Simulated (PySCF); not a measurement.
C₂H₁₀OSi₄ (SMILES C#C[Si]([SiH3])([SiH3])[SiH2]O)

The calculation's input:

```
{"job": {"kind": "nmr", "xc": "PBE0", "basis": "pcSseg-1"}, "charge": 0, "multiplicity": 1}
C      2.079249     1.394698    -1.577530
C      1.174504     0.917791    -0.940920
Si    -0.199856     0.134821     0.051877
Si    -1.203168     1.903263     1.189778
Si    -1.567138    -0.851444    -1.570511
Si     0.891833    -1.397634     1.432160
O      1.817850    -2.381993     0.520900
H      2.860847     1.825413    -2.136915
H     -0.299104     2.618713     2.091968
H     -2.312737     1.410806     2.012993
H     -1.767414     2.901647     0.280572
H     -2.168505     0.123408    -2.484762
H     -2.678582    -1.562796    -0.928337
H     -0.869043    -1.831170    -2.406638
H      0.017942    -2.382414     2.061933
H      1.732468    -0.770283     2.461285
H      2.483855    -2.040796    -0.067762
```

Run with:

```sh
OMP_NUM_THREADS=1 python probes_run.py task.json out
```

Geometry: GFN2-xTB.

All numbers below come from PBE0/pcSseg-1, SCF density, gas phase, non-relativistic in PySCF 2.14.0.

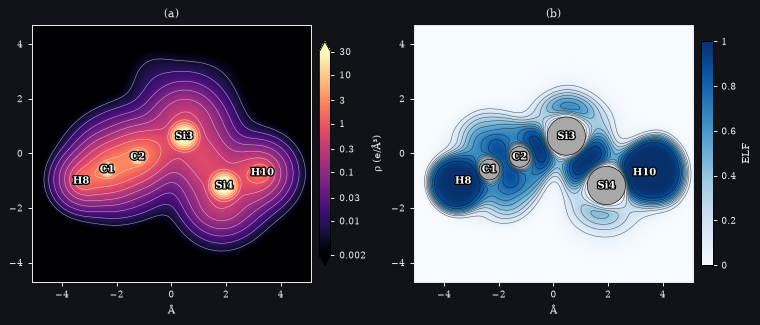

Figure 1. (a) electron density; (b) electron localisation function on the plane of atoms C2, Si3 and Si4. Grey discs cover the atomic cores in the ELF map.

Q: What does the map show?

A: The section cuts through C, Si and H sites. C–C (1.20 Å): ρ is about 2.8 e/Å³ halfway; the ELF peaks at about 0.85 between the atoms; a short, multiple covalent bond. C–Si (1.87 Å): ρ at the midpoint is about 0.87 e/Å³; the ELF peaks at about 0.95 between the atoms: a covalent bond. Si–Si (2.33 Å): ρ is about 0.64 e/Å³ halfway; the ELF peaks at about 1 between the atoms: localised, covalent bonding. C–H (1.05 Å): ρ at the midpoint is about 2.1 e/Å³; the ELF climbs to about 1 towards the hydrogen, as it does in any bond to H (a covalent bond by its length). Si–H (1.47 Å): ρ at the midpoint is about 0.79 e/Å³; the ELF climbs to about 1 towards the hydrogen.

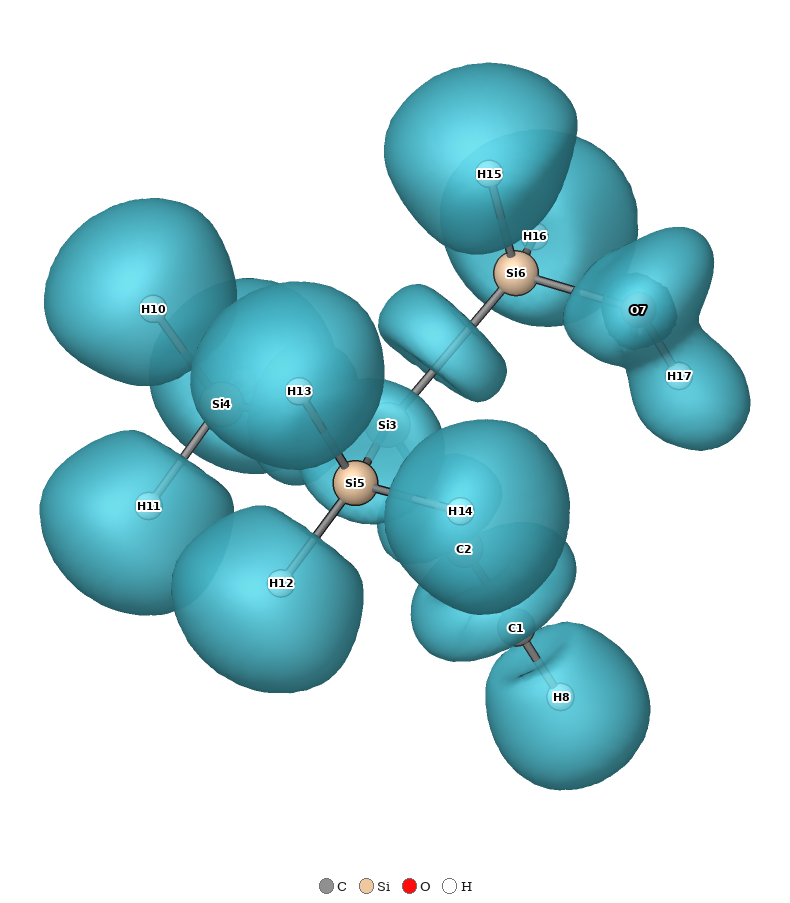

Figure 2. Isosurface of the electron localisation function at 0.75 (cyan), seen at an oblique angle. Only the valence region is drawn (cores and ρ < 0.01 e/Å³ removed).

Q: Identify the bonds, lone pairs and shells in this picture.

A: The ELF exceeds this value in one region between bonded C–C atoms (shared pairs), one region between bonded C–Si atoms (shared pairs), three regions between bonded Si–Si atoms (shared pairs), nine regions around hydrogen nuclei and one joined region spread over several atoms (H, O), in which their bonds and any lone pairs are merged.


 Si–O (1.63 Å): the ELF peaks at about 0.85 between the atoms: a shared but strongly polarised pair.

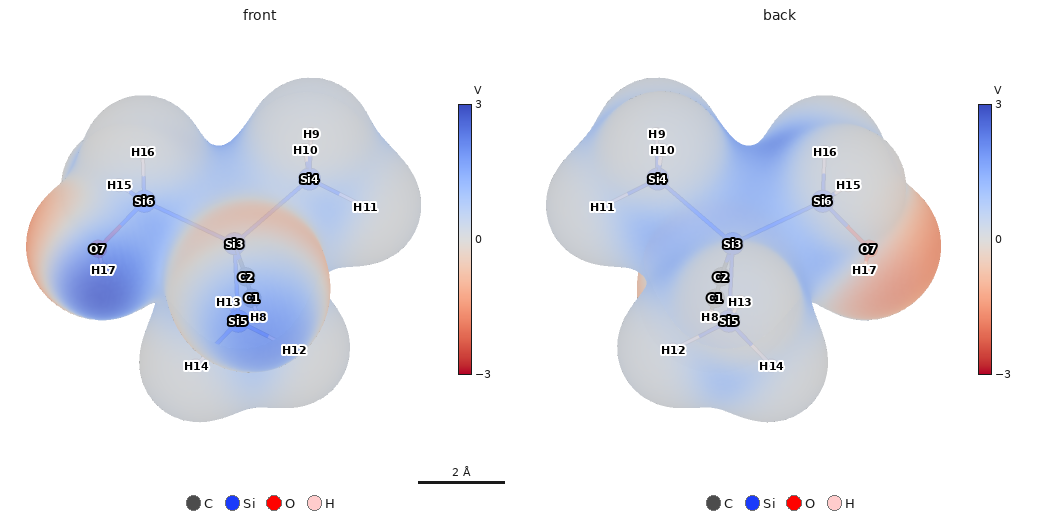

Figure 3. The molecular electrostatic potential painted on the density surface at 0.002 e/bohr³, seen from the front and from behind; red is negative and blue positive.

Q: Which sites attract a positive test charge, and which a negative one?

A: A positive charge is drawn to the negative regions and a negative charge to the positive ones. The most negative region (about −1.4 V, or −32 kcal/mol for a unit charge) lies over O7, the most positive (about +2.3 V, or +53 kcal/mol for a unit charge) over H17. O7 is a likely acceptor of a hydrogen bond.

Q: How polar is the molecule by this calculation?

A: Its dipole moment is 1.45 D.

Run time: the PBE0/pcSseg-1 NMR shielding run behind this (17 atoms in its input) needed 49 s on one thread of Arm Neoverse V1, with a peak memory of 0.86 GiB. The host was shared with other jobs.
